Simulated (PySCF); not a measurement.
# Hf⁺: atomic calculation

- system: Hf⁺, configuration 1s2 2s2 2p6 3s2 3p6 3d10 4s2 4p6 4d10 4f14 5s2 5p6 5d1 6s2, multiplicity 2.
- method: unrestricted B2PLYP, def2-QZVPPD with ECP60, scalar-relativistic core potential (PySCF)

Key numbers:

```
                                                                                   quantity                      value
                                                                                    outcome                  converged
                                   total energy (valence electrons, under a core potential)         −47.450251 hartree
                                                                          mean-field energy         −47.441492 hartree
second-order correlation (valence shells only, unscaled; the total energy holds 0.27 of it)          −0.032442 hartree
                                                                                       ⟨S²⟩                      1.288
                                                                                       ⟨L²⟩                       8.02
                                                                             SCF iterations                         14
                                                                                   hardware  1 CPU thread, shared host
                                                                                   CPU time    3.6 s (integrals apart)
```

Remarks:

⟨S²⟩ is 1.29 where a pure state of this multiplicity has 0.75, so the determinant is spin-contaminated. ⟨L²⟩ departs from that of the intended term, so the determinant mixes terms. Limits: populations left the configuration by 0.33 electrons.

The input:
```python
from pyscf import gto, scf, dft, mp, cc
mol = gto.M(atom="Hf 0 0 0", charge=1, spin=1, symmetry="D2h",
            basis="def2-QZVPPD",
            ecp="def2-QZVPPD")
mf = dft.UKS(mol, xc="0.53*HF + 0.47*B88, 0.73*LYP")
mf.irrep_nelec = {'Ag': (2, 2), 'B1g': (1, 0), 'B1u': (1, 1), 'B2u': (1, 1), 'B3u': (1, 1)}
mf.kernel()
```

The script is an equivalent of what the driver set up; the driver started from orbitals of its own, so the log can be shorter than this script's would be, and it computed the properties (radii, ⟨L²⟩, response) afterwards. It held the occupations shell by shell, which the script's counts by irreducible representation don't always enforce. The second-order step of the double hybrid, with the core frozen, followed the SCF and isn't in the script.

The program's output (extracts):
```
damping factor = 0
level_shift factor = 0
DIIS = <class 'pyscf.scf.diis.CDIIS'>
diis_start_cycle = 1
diis_space = 10
diis_damp = 0
SCF conv_tol = 1e-09
SCF conv_tol_grad = None
number electrons alpha = 6  beta = 5
XC functionals = 0.53*HF + 0.47*B88, 0.73*LYP
    A. D. Becke.,  Phys. Rev. A 38, 3098 (1988)
    C. Lee, W. Yang, and R. G. Parr.,  Phys. Rev. B 37, 785 (1988)
    B. Miehlich, A. Savin, H. Stoll, and H. Preuss.,  Chem. Phys. Lett. 157, 200 (1989)
cycle= 1 E= -47.433568878045  delta_E= -0.00482  |g|= 0.0179  |ddm|= 0.244
cycle= 2 E= -47.4346298825316  delta_E= -0.00106  |g|= 0.0104  |ddm|= 0.0572
cycle= 3 E= -47.435616870759  delta_E= -0.000987  |g|= 0.0102  |ddm|= 0.0588
cycle= 4 E= -47.436360937552  delta_E= -0.000744  |g|= 0.01  |ddm|= 0.0447
cycle= 5 E= -47.4377550308287  delta_E= -0.00139  |g|= 0.00983  |ddm|= 0.0857
cycle= 6 E= -47.4399372371297  delta_E= -0.00218  |g|= 0.0216  |ddm|= 0.56
cycle= 7 E= -47.4414470478871  delta_E= -0.00151  |g|= 0.0058  |ddm|= 0.165
cycle= 8 E= -47.4414905985116  delta_E= -4.36e-05  |g|= 0.000413  |ddm|= 0.03
cycle= 9 E= -47.4414910021834  delta_E= -4.04e-07  |g|= 0.000401  |ddm|= 0.00263
cycle= 10 E= -47.4414919233106  delta_E= -9.21e-07  |g|= 7.31e-05  |ddm|= 0.00637
cycle= 11 E= -47.4414919144559  delta_E= 8.85e-09  |g|= 0.000101  |ddm|= 0.00264
cycle= 12 E= -47.4414919763402  delta_E= -6.19e-08  |g|= 2.72e-05  |ddm|= 0.000973
cycle= 13 E= -47.4414919812827  delta_E= -4.94e-09  |g|= 3.66e-06  |ddm|= 0.00032
cycle= 14 E= -47.4414919813703  delta_E= -8.76e-11  |g|= 2.75e-08  |ddm|= 4.86e-05
converged SCF energy = -47.4414919813703  <S^2> = 1.2884448  2S+1 = 2.4806812
```

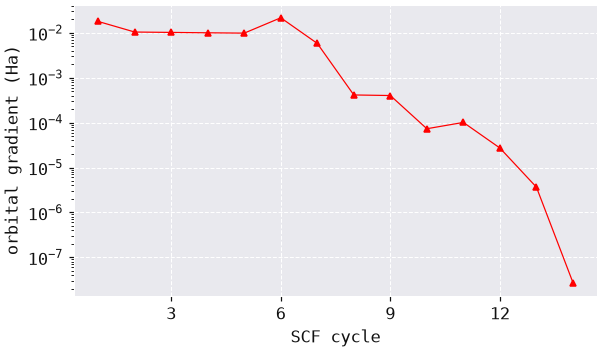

Convergence: orbital gradient against the SCF cycle. The residual comes down, with one marked jump up, by a factor of about 2, at step 6. It goes from 0.018 to 2.8×10⁻⁸ in 14 steps.

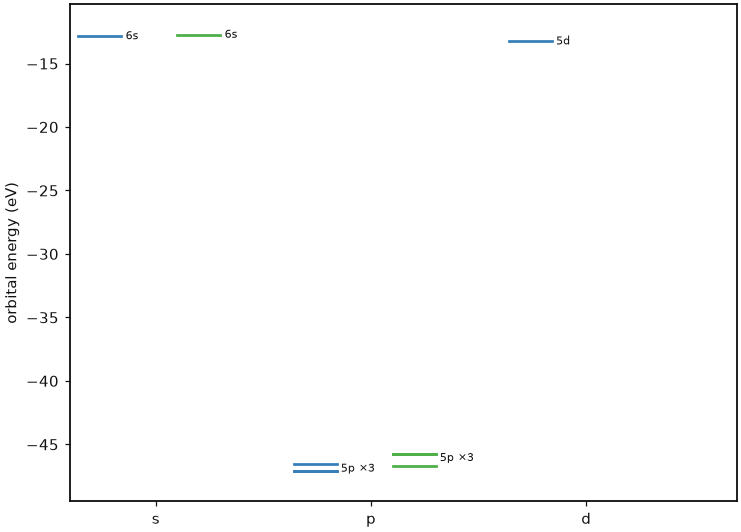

Orbital energies of the mean field, from the top down to −47.1 eV, by angular momentum, α spin at the left of each column and β at the right; ×n counts the orbitals under one label. The highest filled orbital is 6s β at −12.7 eV, the lowest empty one d β at −7.17 eV.
